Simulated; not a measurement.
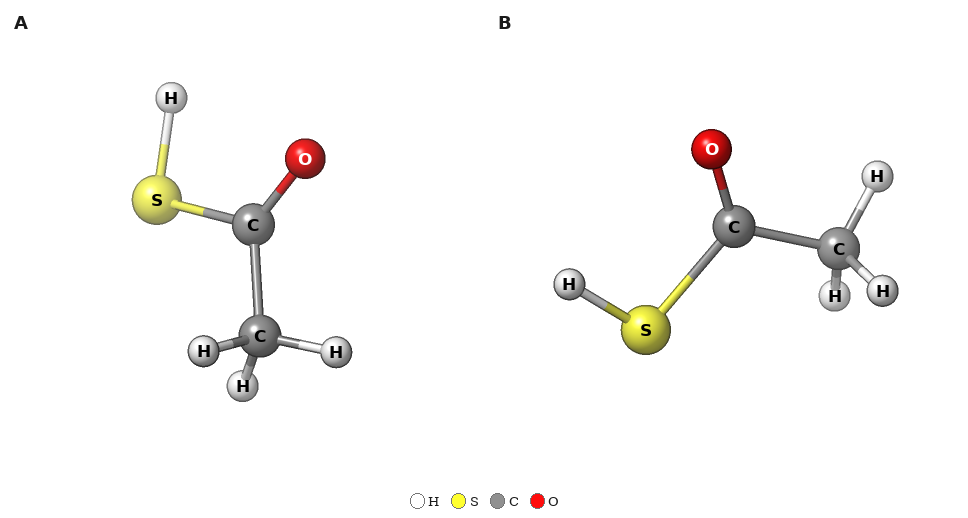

Depth is shown by fading: the farther an atom, the more it takes the colour of the background. The computed structure is the end point of a PBE0-D4/def2-TZVP optimisation.

> How are A and B related: the same structure turned, mirror images, conformers, diastereomers or constitutional isomers?

They are the same structure, C2H4OS, seen from two directions: a rotation takes one into the other. The geometry is chiral (C1), so its mirror image would differ.

Cost: the PBE0-D4/def2-TZVP run behind this (8 atoms in its input) needed 52 s of wall time on 2 threads of Intel Xeon Platinum 8488C. The host was shared with other jobs. The program was a development build.
